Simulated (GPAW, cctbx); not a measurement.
## MgSiP2: deformation density and structure factors from DFT

Question: by how much does bonding change the X-ray structure factors of MgSiP2, and what does a routine refinement make of it?

The structure was built from the chalcopyrite structure type, with a starting volume within about 10 % of a database entry's, and then relaxed; it need not be the stable form. All numbers below are calculated.

## Step 1: Find the equilibrium geometry

The density hangs on the geometry, so cell and atoms are relaxed first, with the symmetry held. The cutoff is set higher than for the density because stress converges slowly with plane waves.

Settings: GPAW 26.7.0, PBE, 570 eV, 4×4×4 k-points, Fermi–Dirac width 0.1 eV, BFGS to 0.03 eV/Å.

```text
cell
1.0
     5.317403260    0.000000000    0.000000000
     0.000000000    5.317403260    0.000000000
    -2.658701630   -2.658701630    5.237642211
P Mg Si
4 2 2
Direct
0.625000000 0.130000000 0.750000000
0.125000000 0.620000000 0.750000000
0.380000000 0.375000000 0.250000000
0.870000000 0.875000000 0.250000000
0.000000000 0.000000000 0.000000000
0.250000000 0.750000000 0.500000000
0.500000000 0.500000000 0.000000000
0.750000000 0.250000000 0.500000000
```

```console
$ OMP_NUM_THREADS=1 mpirun -n 4 gpaw python run.py > gpaw.log
```

```text
BFGS:    0      -37.222668        2.370410
BFGS:    1      -37.606605        1.868051
BFGS:    2      -38.495858        1.153102
BFGS:    3      -38.566788        1.033128
...
BFGS:   12      -38.932180        0.217974
BFGS:   13      -38.950195        0.115778
BFGS:   14      -38.954207        0.029368
cell  5.7503 5.7503 6.5399  116.08 116.08 90.00
volume 169.373 A^3, largest force 0.027 eV/A, largest stress 0.19 GPa
```

The cell moved far, while the k-mesh and basis were chosen for the start, so the final shape may be somewhat biased.

After 14 steps the volume has changed by +14.4 % and the energy by -1.732 eV; the largest stress left is 0.19 GPa. It took 4.5 min on 4 cores of Arm Neoverse V1 (shared host), peak memory 1.4 GiB.

Relaxed structure: I-42d (no. 122), a = 5.7503 Å, b = 5.7503 Å, c = 10.2444 Å, α = 90.00°, β = 90.00°, γ = 90.00°.

| atom | mult. | x | y | z |
| --- | --- | --- | --- | --- |
| P1 | 8 | 0.7087 | 1/4 | 1/8 |
| Si1 | 4 | 1/2 | 0 | 1/4 |
| Mg1 | 4 | 0 | 1/2 | 1/4 |

## Step 2: Density and charge transfer

X-rays see the whole electron density, so the PAW density is rebuilt with its core regions. Subtracting spherical free atoms from the same code cancels the cores and leaves the deformation density Δρ, the part due to bonding.

Settings: PBE, 450 eV, 5×5×5 k-points, Fermi–Dirac width 0.1 eV; primitive cell of 8 atoms.

```console
$ OMP_NUM_THREADS=1 mpirun -n 4 gpaw python run.py > gpaw.log
```

```text
|iter:   1|       0s |  -39.810299 | +0.10 |       |
|iter:   2|       1s |  -39.663408 | -1.60 | -0.98 |
|iter:   3|       2s |  -38.955046 | -0.98 | -1.01 |
...
|iter:   8|       9s |  -38.912079c| -6.04 | -3.66 |
|iter:   9|      10s |  -38.912080c| -7.32 | -4.40c|
|iter:  10|      11s |  -38.912080c| -8.15c| -5.06c|
```

```text
gpts.py:43: UserWarning: Initial realspace grid (30,30,32) inconsistent with symmetries.
gpts.py:43: UserWarning: Initial realspace grid (30,30,32) inconsistent with symmetries.
gpts.py:43: UserWarning: Initial realspace grid (30,30,32) inconsistent with symmetries.
gpts.py:43: UserWarning: Initial realspace grid (30,30,32) inconsistent with symmetries.
gpts.py:70: UserWarning: Using symmetrized grid: (32,32,32).
gpts.py:70: UserWarning: Using symmetrized grid: (32,32,32).
gpts.py:70: UserWarning: Using symmetrized grid: (32,32,32).
gpts.py:70: UserWarning: Using symmetrized grid: (32,32,32).
grid (64, 64, 64)  electrons 112.000  moved by bonding 2.143 e
deformation density beyond 0.5 A of the nuclei: max 0.196, min -0.113 e/A^3
atom        x       y       z   Voronoi charge  moment
P 1    0.8337  0.3750  0.2500     -0.240       0.00
P 2    0.4163  0.8750  0.2500     -0.240       0.00
P 3    0.1250  0.1663  0.7500     -0.240       0.00
P 4    0.6250  0.5837  0.7500     -0.240       0.00
Si5    0.7500  0.2500  0.5000      0.155       0.00
Si6    0.5000  0.5000  0.0000      0.155       0.00
Mg7    0.2500  0.7500  0.5000      0.324       0.00
Mg8    0.0000  0.0000  0.0000      0.324       0.00
mean inner potential of superposed free atoms 12.294 V
total magnetic moment 0.000 muB
```

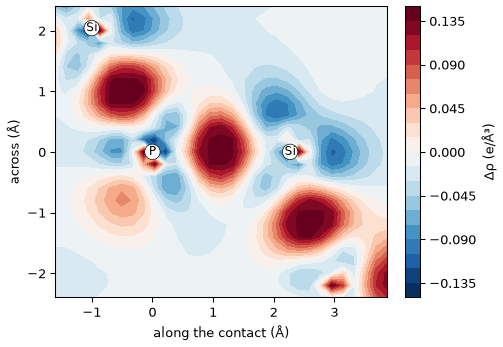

Deformation density in a plane through the shortest contact of the P atom at the origin; red gains electrons, blue loses them.

P gains most (-0.24 e) and Mg loses most (+0.32 e), as electronegativity suggests. Such charges fall far short of formal ones, since overlapping free atoms already put density on their neighbours. Along the shortest contact from the P atom at the map's origin, P–Si at 2.27 Å, Δρ is +0.19 e/Å³ at the midpoint: a bond charge, the mark of covalency. At the midpoints of other shortest contacts it is +0.09 (P–Mg, 2.55 Å) e/Å³. Point values carry grid noise of about 0.01 e/Å³. The run needed 10 iterations, 19 s.

## Step 3: From the density to structure factors

The Fourier components of Δρ, added to those of the free atoms, give the static X-ray structure factors; the Mott–Bethe relation turns them into the Fourier components V of the potential that fast electrons feel.

```text
static structure factors of the conventional cell: F in electrons, V (Mott-Bethe) in volts
   h  k  l      d  |F| table  |F| free   |F| DFT   change   |V| free  |V| DFT  change %
   1  0  1  5.0144    18.184    18.148    18.479    0.331     0.982    0.869    -11.5
   1  1  2  3.1847   119.152   119.392   120.873    1.481     4.996    4.793     -4.1
   1  0  3  2.9361     8.187     8.151     8.431    0.279     0.183    0.150    -17.8
   2  0  0  2.8752     4.696     4.748     5.925    1.177     0.377    0.245    -34.9
   0  0  4  2.5611     9.228     9.359     9.723    0.364     0.589    0.557     -5.5
   2  0  2  2.5072     5.434     5.445     5.447    0.002     0.207    0.207     -0.1
   2  1  1  2.4942    21.931    21.951    22.068    0.117     0.793    0.779     -1.7
   2  1  3  2.0543    22.207    22.283    22.040   -0.243     0.810    0.822      1.5
   2  2  0  2.0330   133.545   133.574   133.030   -0.544     4.176    4.206      0.7
   1  0  5  1.9300     7.230     7.170     7.021   -0.149     0.129    0.136      5.8
   2  0  4  1.9124   134.907   134.898   134.440   -0.458     4.019    4.042      0.6
   3  0  1  1.8841    23.320    23.281    23.100   -0.181     0.632    0.640      1.4
   3  1  0  1.8184     9.083     9.092     9.063   -0.029     0.275    0.276      0.5
   3  1  2  1.7136    86.318    86.246    85.183   -1.063     2.329    2.372      1.8
```

The largest X-ray change is +1.48 e on 112, 1.2 % of |F|. For electrons V goes as (Z − F)/g², and among components above 0.1 V the largest relative change is this: |V| of 200 moves by -34.9 % (0.38 to 0.24 V) against +24.8 % in |F|. The last three rows still change by up to 1.06 e; the table stops while the angles are still low. The tabulated Hartree–Fock atoms differ from the free DFT atoms by up to 0.24 e, so the choice of reference atom matters too.

## Step 4: What a spherical-atom refinement makes of it

Routine crystallography fits spherical atoms. To see the bias, intensities are simulated from tabulated atoms plus the DFT change ΔF, so that bonding alone can misfit (7522 reflections of the full sphere, merged to the counts below, to 0.45 Å, 1 % proportional noise plus counting noise, assumed isotropic U as listed, Δρ smeared by the mean U) and refined with cctbx over different ranges.

| range | data | R1 | GooF | U P1 (true 0.0114) | U Si1 (true 0.0116) | U Mg1 (true 0.0122) | largest shift (Å) | Δρ max, min (e/Å³) |
| --- | --- | --- | --- | --- | --- | --- | --- | --- |
| all data | 986 | 0.0079 | 1.14 | 0.0113 | 0.0115 | 0.0122 | 0.0002 | 0.13, -0.11 |
| low resolution, d > 0.84 | 151 | 0.0070 | 1.94 | 0.0111 | 0.0113 | 0.0119 | 0.0003 | 0.10, -0.08 |
| high order, d < 0.75 | 772 | 0.0090 | 0.92 | 0.0114 | 0.0116 | 0.0122 | 0.0002 | 0.06, -0.08 |
| occupancies free, d > 0.7 | 261 | 0.0064 | 1.62 | 0.0113 | 0.0114 | 0.0122 | 0.0002 | 0.10, -0.08 |

With all data GooF is 1.14, diluted by the many high-angle data; the misfit shows at low resolution; the top residual peak, near noise level, lies 1.11 Å from P and 1.20 Å from Si, between them. No U is off by more than 3 s.u. at low resolution. With P1 held at 1 and the scale free, the other occupancies refine to Si1 0.997(0.002) and Mg1 1.002(0.002), within three s.u. of full.

## Step 5: Answer

Bonding moves 2.14 e in the primitive cell of MgSiP2 and changes the structure factors of the conventional cell in the table above by at most 1.48 e (112, 1.2 %), and among reflections above 2 % of the strongest by up to 24.8 % (200). The shortest bond, P–Si, has Δρ = +0.19 e/Å³ at its midpoint, a covalent bond charge. With all data GooF is 1.14, diluted by the many high-angle data. Limits: static density, frozen cores, no spin–orbit coupling.

[Outputs are excerpts: Python notices, other lines and further rows are left out; steps that failed or that the build refused (PBEsol, TPSS) are not shown.]

[Logs are printed without paths, hosts, clocks, repeated set-up lines and the standing remarks that a program may print on its own settings, such as how far it seeks lower states.]
